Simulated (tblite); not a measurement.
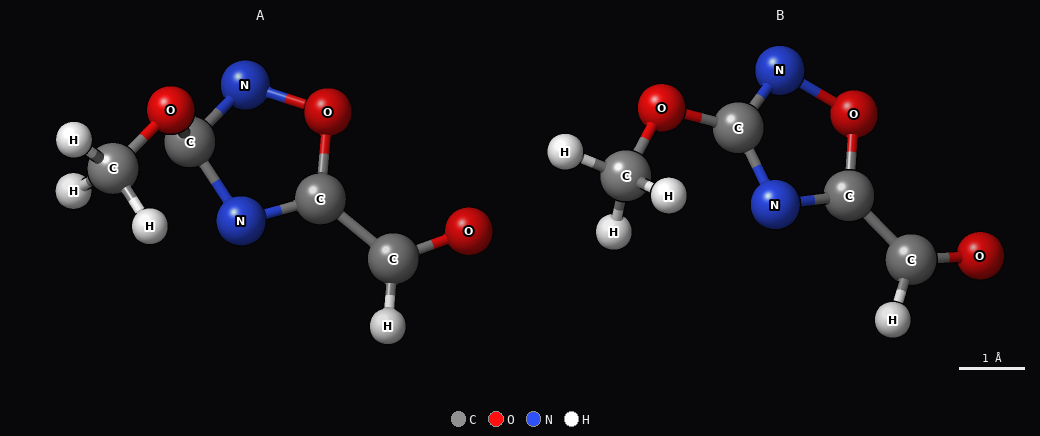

Two geometries of C4H4N2O3 (charge −1, multiplicity 2), drawn at one scale. One is the start of a relaxation, the other its converged end. Style: ball-and-stick. Shown at a tilt.

Level of theory: tblite 0.8.0, GFN2-xTB geometry optimisation, gas phase. 

### Which geometry has the lower energy?

Structure B is the relaxed one. The atom that moves furthest after the best rigid fit is an H atom (0.72 Å). By element the largest moves are H 0.72 Å, O 0.70 Å, C 0.65 Å, N 0.57 Å. Some distances before and after: C–N 1.467 → 1.333 Å, C–N 1.446 → 1.315 Å, C–C 1.465 → 1.397 Å, C–N 1.300 → 1.354 Å. Among the angles between lasting bonds that change: N–C–N 102.8° → 116.7°, C–C–H 123.9° → 111.5°, O–C–N 110.6° → 122.9°. Among other motions, torsion angles change about C–O by about 25°. The energy falls by 333.8 kJ/mol in 90 geometry steps.

Time and hardware: the GFN2-xTB geometry optimisation behind this (13 atoms in its input) took 0.28 s of wall time on one thread of AMD EPYC 9R45, with a peak memory of 0.18 GiB. The host was shared with other jobs, which can slow a run.
